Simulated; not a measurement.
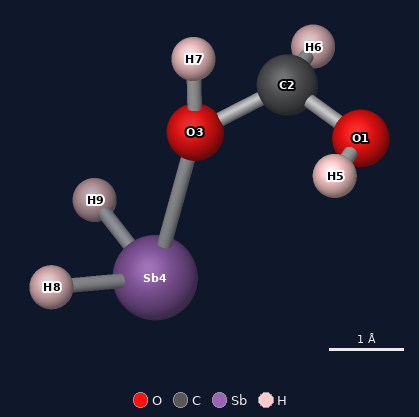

*The structure as given in the input (ball-and-stick view, seen at a tilt; atoms are numbered from 1 in the order of the input). Sticks mark near contacts.*

## Molecular dynamics of CH$_{5}$O$_{2}$Sb (part 1 of 4)

The run: molecular dynamics of CH$_{5}$O$_{2}$Sb. Method and program: UKS B3LYP/def2-SVP.

It belongs to a series of runs on one base structure; here: dynamics from the highest image of the converged band. Figures and captions count atoms from 1; the log counts them from 0 in places.

The input
```yaml
crystal:
  periodic: [false, false, false]
  atoms:
    - { symbol: O, position_ang: [-0.399523, 1.550127, -1.388299] }
    - { symbol: C, position_ang: [0.590781, 1.08315, -0.599377] }
    - { symbol: O, position_ang: [0.464073, -0.253208, -0.171168] }
    - { symbol: Sb, position_ang: [-1.296138, -1.161643, 1.318705] }
    - { symbol: H, position_ang: [-0.659258, 0.847276, -2.00337] }
    - { symbol: H, position_ang: [0.848155, 1.827056, 0.170637] }
    - { symbol: H, position_ang: [1.445929, -0.024494, -0.690362] }
    - { symbol: H, position_ang: [-0.782649, -2.710596, 0.761904] }
    - { symbol: H, position_ang: [-0.122972, -1.203968, 2.58413] }
magnetization:
  spin_polarized: true
basis:
  gaussian: { orbitals: def2-SVP }
hamiltonian:
  xc: b3lyp
md:
  timestep: 0.5
  n_steps: 200
  ensemble: nve
  temperature: 100.0
  initial_velocities: maxwell_boltzmann
  seed: 8950
```

Run on 2 threads of Arm Neoverse V1, 24 GiB of memory available, shared host.

Launched with:
```bash
dft run input.yaml --threads 2 --pin off --max-ram 3072MiB --backend cpu --events-out ev --progress --plain --runs-dir out
```

The program's output
```
Engine: dft, aarch64-unknown-linux-gnu
Functional definition: B3LYP
  parameter a0 = 0.2
  parameter ax = 0.72
  parameter ac = 0.81
  exchange = (1 - a0 - ax)*slater_x + ax*b88_x + a0*exact_x
  correlation = (1 - ac)*vwn_rpa_c + ac*lyp_c
1095 factors; integrals over basis functions are off by at most 3.0e-4 eV
mean field evaluation 1: about -11735.8689 eV, gradient 4.1e1 eV
mean field evaluation 2: about -11665.6046 eV, gradient 1.1e2 eV
mean field evaluation 4: about -11741.8743 eV, gradient 1.8e1 eV
mean field evaluation 8: about -11744.2237 eV, gradient 3.8e-1 eV
mean field evaluation 16: about -11744.2520 eV, gradient 3.4e-5 eV
mean field evaluation 32: about -11744.2914 eV, gradient 3.3e-5 eV
mean field -11744.29136189 eV, -431.5947469830 hartree, gradient 1.7e-5 eV, S^2 0.342805; 3 other end points of the search recorded, 0 dependent functions left out
the calculation of the forces begins
reference -11744.29160471 eV, -431.5947559063 hartree; 25, 25 occupied and 68, 68 virtual orbitals, 1095 factors
md step     0: t =     0.00 fs  T =   100.0 K  F+E_penalty+E_count = -11744.29136189 eV  E_kin = 0.090482 eV  conserved = -11744.20087990 eV  (91 SCF iters)
these checks for a lower state are left out or cut short: starts, cluster_reference, orbital_swaps, neighbouring_geometries, increment
1095 factors; integrals over basis functions are off by at most 3.0e-4 eV
mean field -11744.28927240 eV, -431.5946701956 hartree, gradient 2.1e-5 eV, S^2 0.327819; 0 other end points of the search recorded, 0 dependent functions left out
the calculation of the forces begins
reference -11744.28951485 eV, -431.5946791055 hartree; 25, 25 occupied and 68, 68 virtual orbitals, 1095 factors
md step     1: t =     0.50 fs  T =    97.7 K  F+E_penalty+E_count = -11744.28927240 eV  E_kin = 0.088436 eV  conserved = -11744.20083623 eV  (43 SCF iters)
[... from here on the SCF iterations and repeated set-up lines of each step are left out, up to the last step ...]
md step     2: t =     1.00 fs  T =    91.9 K  F+E_penalty+E_count = -11744.28385786 eV  E_kin = 0.083139 eV  conserved = -11744.20071932 eV  (37 SCF iters)
md step     3: t =     1.50 fs  T =    84.4 K  F+E_penalty+E_count = -11744.27694307 eV  E_kin = 0.076365 eV  conserved = -11744.20057769 eV  (38 SCF iters)
md step     4: t =     2.00 fs  T =    77.7 K  F+E_penalty+E_count = -11744.27073502 eV  E_kin = 0.070265 eV  conserved = -11744.20047047 eV  (38 SCF iters)
md step     5: t =     2.50 fs  T =    73.5 K  F+E_penalty+E_count = -11744.26691291 eV  E_kin = 0.066478 eV  conserved = -11744.20043506 eV  (43 SCF iters)
md step     6: t =     3.00 fs  T =    72.5 K  F+E_penalty+E_count = -11744.26605735 eV  E_kin = 0.065592 eV  conserved = -11744.20046495 eV  (44 SCF iters)
md step     7: t =     3.50 fs  T =    74.3 K  F+E_penalty+E_count = -11744.26773985 eV  E_kin = 0.067222 eV  conserved = -11744.20051738 eV  (43 SCF iters)
md step     8: t =     4.00 fs  T =    78.1 K  F+E_penalty+E_count = -11744.27116961 eV  E_kin = 0.070629 eV  conserved = -11744.20054094 eV  (43 SCF iters)
md step     9: t =     4.50 fs  T =    83.4 K  F+E_penalty+E_count = -11744.27598883 eV  E_kin = 0.075488 eV  conserved = -11744.20050090 eV  (44 SCF iters)
md step    10: t =     5.00 fs  T =    91.1 K  F+E_penalty+E_count = -11744.28283088 eV  E_kin = 0.082444 eV  conserved = -11744.20038661 eV  (58 SCF iters)
md step    11: t =     5.50 fs  T =   103.1 K  F+E_penalty+E_count = -11744.29351168 eV  E_kin = 0.093308 eV  conserved = -11744.20020374 eV  (98 SCF iters)
md step    12: t =     6.00 fs  T =   122.7 K  F+E_penalty+E_count = -11744.31095995 eV  E_kin = 0.110997 eV  conserved = -11744.19996269 eV  (112 SCF iters)
md step    13: t =     6.50 fs  T =   153.8 K  F+E_penalty+E_count = -11744.33896549 eV  E_kin = 0.139132 eV  conserved = -11744.19983315 eV  (146 SCF iters)
md step    14: t =     7.00 fs  T =   199.7 K  F+E_penalty+E_count = -11744.38030099 eV  E_kin = 0.180704 eV  conserved = -11744.19959742 eV  (58 SCF iters)
md step    15: t =     7.50 fs  T =   264.1 K  F+E_penalty+E_count = -11744.43833291 eV  E_kin = 0.238986 eV  conserved = -11744.19934682 eV  (57 SCF iters)
md step    16: t =     8.00 fs  T =   351.6 K  F+E_penalty+E_count = -11744.51722181 eV  E_kin = 0.318136 eV  conserved = -11744.19908545 eV  (56 SCF iters)
md step    17: t =     8.50 fs  T =   467.1 K  F+E_penalty+E_count = -11744.62146152 eV  E_kin = 0.422629 eV  conserved = -11744.19883267 eV  (56 SCF iters)
md step    18: t =     9.00 fs  T =   615.6 K  F+E_penalty+E_count = -11744.75569105 eV  E_kin = 0.557046 eV  conserved = -11744.19864472 eV  (39 SCF iters)
md step    19: t =     9.50 fs  T =   801.6 K  F+E_penalty+E_count = -11744.92396455 eV  E_kin = 0.725331 eV  conserved = -11744.19863336 eV  (37 SCF iters)
md step    20: t =    10.00 fs  T =  1027.0 K  F+E_penalty+E_count = -11745.12819450 eV  E_kin = 0.929246 eV  conserved = -11744.19894843 eV  (38 SCF iters)
md step    21: t =    10.50 fs  T =  1288.9 K  F+E_penalty+E_count = -11745.36596325 eV  E_kin = 1.166256 eV  conserved = -11744.19970716 eV  (36 SCF iters)
md step    22: t =    11.00 fs  T =  1578.0 K  F+E_penalty+E_count = -11745.62866878 eV  E_kin = 1.427776 eV  conserved = -11744.20089324 eV  (36 SCF iters)
md step    23: t =    11.50 fs  T =  1877.8 K  F+E_penalty+E_count = -11745.90139025 eV  E_kin = 1.699064 eV  conserved = -11744.20232575 eV  (36 SCF iters)
md step    24: t =    12.00 fs  T =  2167.6 K  F+E_penalty+E_count = -11746.16501522 eV  E_kin = 1.961248 eV  conserved = -11744.20376692 eV  (36 SCF iters)
md step    25: t =    12.50 fs  T =  2425.2 K  F+E_penalty+E_count = -11746.39944702 eV  E_kin = 2.194377 eV  conserved = -11744.20506989 eV  (36 SCF iters)
md step    26: t =    13.00 fs  T =  2630.2 K  F+E_penalty+E_count = -11746.58607163 eV  E_kin = 2.379887 eV  conserved = -11744.20618510 eV  (36 SCF iters)
md step    27: t =    13.50 fs  T =  2765.4 K  F+E_penalty+E_count = -11746.70923073 eV  E_kin = 2.502224 eV  conserved = -11744.20700635 eV  (36 SCF iters)
md step    28: t =    14.00 fs  T =  2819.1 K  F+E_penalty+E_count = -11746.75813564 eV  E_kin = 2.550806 eV  conserved = -11744.20732923 eV  (36 SCF iters)
md step    29: t =    14.50 fs  T =  2787.8 K  F+E_penalty+E_count = -11746.72950137 eV  E_kin = 2.522487 eV  conserved = -11744.20701395 eV  (35 SCF iters)
md step    30: t =    15.00 fs  T =  2677.7 K  F+E_penalty+E_count = -11746.62900971 eV  E_kin = 2.422878 eV  conserved = -11744.20613171 eV  (34 SCF iters)
md step    31: t =    15.50 fs  T =  2503.3 K  F+E_penalty+E_count = -11746.46998722 eV  E_kin = 2.265061 eV  conserved = -11744.20492621 eV  (36 SCF iters)
md step    32: t =    16.00 fs  T =  2283.6 K  F+E_penalty+E_count = -11746.26990191 eV  E_kin = 2.066228 eV  conserved = -11744.20367388 eV  (34 SCF iters)
md step    33: t =    16.50 fs  T =  2038.0 K  F+E_penalty+E_count = -11746.04657197 eV  E_kin = 1.844007 eV  conserved = -11744.20256521 eV  (36 SCF iters)
md step    34: t =    17.00 fs  T =  1783.7 K  F+E_penalty+E_count = -11745.81562790 eV  E_kin = 1.613958 eV  conserved = -11744.20166992 eV  (35 SCF iters)
md step    35: t =    17.50 fs  T =  1534.8 K  F+E_penalty+E_count = -11745.58965885 eV  E_kin = 1.388691 eV  conserved = -11744.20096829 eV  (36 SCF iters)
md step    36: t =    18.00 fs  T =  1302.1 K  F+E_penalty+E_count = -11745.37859539 eV  E_kin = 1.178192 eV  conserved = -11744.20040379 eV  (36 SCF iters)
md step    37: t =    18.50 fs  T =  1094.8 K  F+E_penalty+E_count = -11745.19054420 eV  E_kin = 0.990609 eV  conserved = -11744.19993481 eV  (35 SCF iters)
md step    38: t =    19.00 fs  T =   920.4 K  F+E_penalty+E_count = -11745.03235298 eV  E_kin = 0.832794 eV  conserved = -11744.19955855 eV  (34 SCF iters)
md step    39: t =    19.50 fs  T =   785.0 K  F+E_penalty+E_count = -11744.90959089 eV  E_kin = 0.710293 eV  conserved = -11744.19929830 eV  (37 SCF iters)
md step    40: t =    20.00 fs  T =   692.9 K  F+E_penalty+E_count = -11744.82615107 eV  E_kin = 0.626980 eV  conserved = -11744.19917095 eV  (37 SCF iters)
md step    41: t =    20.50 fs  T =   646.3 K  F+E_penalty+E_count = -11744.78397697 eV  E_kin = 0.584816 eV  conserved = -11744.19916130 eV  (37 SCF iters)
md step    42: t =    21.00 fs  T =   645.5 K  F+E_penalty+E_count = -11744.78326640 eV  E_kin = 0.584029 eV  conserved = -11744.19923721 eV  (36 SCF iters)
md step    43: t =    21.50 fs  T =   689.2 K  F+E_penalty+E_count = -11744.82296565 eV  E_kin = 0.623574 eV  conserved = -11744.19939131 eV  (36 SCF iters)
md step    44: t =    22.00 fs  T =   775.0 K  F+E_penalty+E_count = -11744.90093073 eV  E_kin = 0.701242 eV  conserved = -11744.19968832 eV  (36 SCF iters)
md step    45: t =    22.50 fs  T =   898.3 K  F+E_penalty+E_count = -11745.01308746 eV  E_kin = 0.812802 eV  conserved = -11744.20028546 eV  (36 SCF iters)
md step    46: t =    23.00 fs  T =  1049.9 K  F+E_penalty+E_count = -11745.15134768 eV  E_kin = 0.949950 eV  conserved = -11744.20139769 eV  (35 SCF iters)
md step    47: t =    23.50 fs  T =  1213.3 K  F+E_penalty+E_count = -11745.30093692 eV  E_kin = 1.097792 eV  conserved = -11744.20314469 eV  (35 SCF iters)
md step    48: t =    24.00 fs  T =  1364.3 K  F+E_penalty+E_count = -11745.43961767 eV  E_kin = 1.234454 eV  conserved = -11744.20516400 eV  (35 SCF iters)
md step    49: t =    24.50 fs  T =  1479.1 K  F+E_penalty+E_count = -11745.54437697 eV  E_kin = 1.338315 eV  conserved = -11744.20606178 eV  (35 SCF iters)
md step    50: t =    25.00 fs  T =  1556.7 K  F+E_penalty+E_count = -11745.61213669 eV  E_kin = 1.408510 eV  conserved = -11744.20362625 eV  (35 SCF iters)
md step    51: t =    25.50 fs  T =  1646.7 K  F+E_penalty+E_count = -11745.68770457 eV  E_kin = 1.489965 eV  conserved = -11744.19773914 eV  (35 SCF iters)
md step    52: t =    26.00 fs  T =  1838.3 K  F+E_penalty+E_count = -11745.85741320 eV  E_kin = 1.663355 eV  conserved = -11744.19405814 eV  (35 SCF iters)
md step    53: t =    26.50 fs  T =  2177.7 K  F+E_penalty+E_count = -11746.16930031 eV  E_kin = 1.970403 eV  conserved = -11744.19889759 eV  (34 SCF iters)
md step    54: t =    27.00 fs  T =  2593.0 K  F+E_penalty+E_count = -11746.55499350 eV  E_kin = 2.346234 eV  conserved = -11744.20875901 eV  (33 SCF iters)
md step    55: t =    27.50 fs  T =  2942.0 K  F+E_penalty+E_count = -11746.87694278 eV  E_kin = 2.661978 eV  conserved = -11744.21496437 eV  (34 SCF iters)
md step    56: t =    28.00 fs  T =  3124.7 K  F+E_penalty+E_count = -11747.04215575 eV  E_kin = 2.827287 eV  conserved = -11744.21486869 eV  (34 SCF iters)
md step    57: t =    28.50 fs  T =  3129.6 K  F+E_penalty+E_count = -11747.04301986 eV  E_kin = 2.831713 eV  conserved = -11744.21130649 eV  (34 SCF iters)
md step    58: t =    29.00 fs  T =  3001.7 K  F+E_penalty+E_count = -11746.92324639 eV  E_kin = 2.715953 eV  conserved = -11744.20729304 eV  (33 SCF iters)
md step    59: t =    29.50 fs  T =  2798.4 K  F+E_penalty+E_count = -11746.73617263 eV  E_kin = 2.532004 eV  conserved = -11744.20416845 eV  (32 SCF iters)
md step    60: t =    30.00 fs  T =  2566.5 K  F+E_penalty+E_count = -11746.52439622 eV  E_kin = 2.322263 eV  conserved = -11744.20213321 eV  (33 SCF iters)
md step    61: t =    30.50 fs  T =  2337.3 K  F+E_penalty+E_count = -11746.31577279 eV  E_kin = 2.114795 eV  conserved = -11744.20097760 eV  (32 SCF iters)
md step    62: t =    31.00 fs  T =  2128.0 K  F+E_penalty+E_count = -11746.12586506 eV  E_kin = 1.925430 eV  conserved = -11744.20043532 eV  (34 SCF iters)
md step    63: t =    31.50 fs  T =  1946.6 K  F+E_penalty+E_count = -11745.96158949 eV  E_kin = 1.761311 eV  conserved = -11744.20027886 eV  (35 SCF iters)
md step    64: t =    32.00 fs  T =  1795.0 K  F+E_penalty+E_count = -11745.82445028 eV  E_kin = 1.624119 eV  conserved = -11744.20033107 eV  (35 SCF iters)
md step    65: t =    32.50 fs  T =  1671.8 K  F+E_penalty+E_count = -11745.71310531 eV  E_kin = 1.512643 eV  conserved = -11744.20046219 eV  (36 SCF iters)
md step    66: t =    33.00 fs  T =  1574.5 K  F+E_penalty+E_count = -11745.62524472 eV  E_kin = 1.424654 eV  conserved = -11744.20059084 eV  (35 SCF iters)
md step    67: t =    33.50 fs  T =  1501.0 K  F+E_penalty+E_count = -11745.55877928 eV  E_kin = 1.358104 eV  conserved = -11744.20067483 eV  (35 SCF iters)
md step    68: t =    34.00 fs  T =  1449.7 K  F+E_penalty+E_count = -11745.51245697 eV  E_kin = 1.311760 eV  conserved = -11744.20069714 eV  (36 SCF iters)
md step    69: t =    34.50 fs  T =  1420.7 K  F+E_penalty+E_count = -11745.48611583 eV  E_kin = 1.285465 eV  conserved = -11744.20065126 eV  (36 SCF iters)
md step    70: t =    35.00 fs  T =  1414.9 K  F+E_penalty+E_count = -11745.48077292 eV  E_kin = 1.280234 eV  conserved = -11744.20053876 eV  (36 SCF iters)
md step    71: t =    35.50 fs  T =  1434.8 K  F+E_penalty+E_count = -11745.49859189 eV  E_kin = 1.298213 eV  conserved = -11744.20037930 eV  (35 SCF iters)
md step    72: t =    36.00 fs  T =  1483.5 K  F+E_penalty+E_count = -11745.54256812 eV  E_kin = 1.342334 eV  conserved = -11744.20023442 eV  (35 SCF iters)
md step    73: t =    36.50 fs  T =  1564.2 K  F+E_penalty+E_count = -11745.61559353 eV  E_kin = 1.415355 eV  conserved = -11744.20023845 eV  (35 SCF iters)
md step    74: t =    37.00 fs  T =  1677.5 K  F+E_penalty+E_count = -11745.71849856 eV  E_kin = 1.517868 eV  conserved = -11744.20063024 eV  (35 SCF iters)
md step    75: t =    37.50 fs  T =  1817.9 K  F+E_penalty+E_count = -11745.84668949 eV  E_kin = 1.644901 eV  conserved = -11744.20178897 eV  (34 SCF iters)
md step    76: t =    38.00 fs  T =  1968.1 K  F+E_penalty+E_count = -11745.98503624 eV  E_kin = 1.780788 eV  conserved = -11744.20424796 eV  (34 SCF iters)
md step    77: t =    38.50 fs  T =  2091.9 K  F+E_penalty+E_count = -11746.10128791 eV  E_kin = 1.892783 eV  conserved = -11744.20850518 eV  (34 SCF iters)
md step    78: t =    39.00 fs  T =  2130.6 K  F+E_penalty+E_count = -11746.14189127 eV  E_kin = 1.927852 eV  conserved = -11744.21403968 eV  (31 SCF iters)
md step    79: t =    39.50 fs  T =  2020.9 K  F+E_penalty+E_count = -11746.04553859 eV  E_kin = 1.828544 eV  conserved = -11744.21699451 eV  (33 SCF iters)
md step    80: t =    40.00 fs  T =  1762.3 K  F+E_penalty+E_count = -11745.80413475 eV  E_kin = 1.594597 eV  conserved = -11744.20953818 eV  (33 SCF iters)
md step    81: t =    40.50 fs  T =  1514.9 K  F+E_penalty+E_count = -11745.56213339 eV  E_kin = 1.370695 eV  conserved = -11744.19143861 eV  (32 SCF iters)
md step    82: t =    41.00 fs  T =  1548.4 K  F+E_penalty+E_count = -11745.58563360 eV  E_kin = 1.400988 eV  conserved = -11744.18464583 eV  (31 SCF iters)
md step    83: t =    41.50 fs  T =  1947.0 K  F+E_penalty+E_count = -11745.96353274 eV  E_kin = 1.761709 eV  conserved = -11744.20182414 eV  (33 SCF iters)
md step    84: t =    42.00 fs  T =  2472.0 K  F+E_penalty+E_count = -11746.45652498 eV  E_kin = 2.236725 eV  conserved = -11744.21979962 eV  (32 SCF iters)
md step    85: t =    42.50 fs  T =  2835.6 K  F+E_penalty+E_count = -11746.78855292 eV  E_kin = 2.565676 eV  conserved = -11744.22287725 eV  (31 SCF iters)
md step    86: t =    43.00 fs  T =  2938.7 K  F+E_penalty+E_count = -11746.87619323 eV  E_kin = 2.659037 eV  conserved = -11744.21715610 eV  (31 SCF iters)
md step    87: t =    43.50 fs  T =  2831.6 K  F+E_penalty+E_count = -11746.77275465 eV  E_kin = 2.562127 eV  conserved = -11744.21062740 eV  (31 SCF iters)
md step    88: t =    44.00 fs  T =  2599.9 K  F+E_penalty+E_count = -11746.55846675 eV  E_kin = 2.352443 eV  conserved = -11744.20602362 eV  (31 SCF iters)
md step    89: t =    44.50 fs  T =  2311.1 K  F+E_penalty+E_count = -11746.29439482 eV  E_kin = 2.091157 eV  conserved = -11744.20323758 eV  (32 SCF iters)
md step    90: t =    45.00 fs  T =  2008.5 K  F+E_penalty+E_count = -11746.01895078 eV  E_kin = 1.817348 eV  conserved = -11744.20160228 eV  (34 SCF iters)
md step    91: t =    45.50 fs  T =  1718.3 K  F+E_penalty+E_count = -11745.75534346 eV  E_kin = 1.554718 eV  conserved = -11744.20062516 eV  (34 SCF iters)
md step    92: t =    46.00 fs  T =  1456.4 K  F+E_penalty+E_count = -11745.51781835 eV  E_kin = 1.317771 eV  conserved = -11744.20004780 eV  (34 SCF iters)
md step    93: t =    46.50 fs  T =  1232.6 K  F+E_penalty+E_count = -11745.31503969 eV  E_kin = 1.115307 eV  conserved = -11744.19973305 eV  (35 SCF iters)
md step    94: t =    47.00 fs  T =  1052.5 K  F+E_penalty+E_count = -11745.15188629 eV  E_kin = 0.952305 eV  conserved = -11744.19958171 eV  (35 SCF iters)
md step    95: t =    47.50 fs  T =   918.8 K  F+E_penalty+E_count = -11745.03082048 eV  E_kin = 0.831320 eV  conserved = -11744.19950056 eV  (34 SCF iters)
md step    96: t =    48.00 fs  T =   833.1 K  F+E_penalty+E_count = -11744.95321817 eV  E_kin = 0.753800 eV  conserved = -11744.19941789 eV  (35 SCF iters)
md step    97: t =    48.50 fs  T =   797.0 K  F+E_penalty+E_count = -11744.92042864 eV  E_kin = 0.721128 eV  conserved = -11744.19930111 eV  (31 SCF iters)
md step    98: t =    49.00 fs  T =   812.4 K  F+E_penalty+E_count = -11744.93427292 eV  E_kin = 0.735115 eV  conserved = -11744.19915754 eV  (34 SCF iters)
md step    99: t =    49.50 fs  T =   881.9 K  F+E_penalty+E_count = -11744.99694191 eV  E_kin = 0.797918 eV  conserved = -11744.19902365 eV  (35 SCF iters)
md step   100: t =    50.00 fs  T =  1007.4 K  F+E_penalty+E_count = -11745.11046137 eV  E_kin = 0.911508 eV  conserved = -11744.19895385 eV  (34 SCF iters)
md step   101: t =    50.50 fs  T =  1190.1 K  F+E_penalty+E_count = -11745.27589065 eV  E_kin = 1.076861 eV  conserved = -11744.19903012 eV  (32 SCF iters)
md step   102: t =    51.00 fs  T =  1428.7 K  F+E_penalty+E_count = -11745.49215269 eV  E_kin = 1.292748 eV  conserved = -11744.19940426 eV  (32 SCF iters)
md step   103: t =    51.50 fs  T =  1716.9 K  F+E_penalty+E_count = -11745.75390635 eV  E_kin = 1.553512 eV  conserved = -11744.20039447 eV  (32 SCF iters)
md step   104: t =    52.00 fs  T =  2038.5 K  F+E_penalty+E_count = -11746.04716015 eV  E_kin = 1.844520 eV  conserved = -11744.20263987 eV  (31 SCF iters)
md step   105: t =    52.50 fs  T =  2357.8 K  F+E_penalty+E_count = -11746.34063453 eV  E_kin = 2.133387 eV  conserved = -11744.20724716 eV  (31 SCF iters)
```

The B3LYP/def2-SVP dynamics run behind this (9 atoms in its input) took 13 min of wall time on 2 threads of Arm Neoverse V1. The machine was shared with other jobs. The program was a development build.
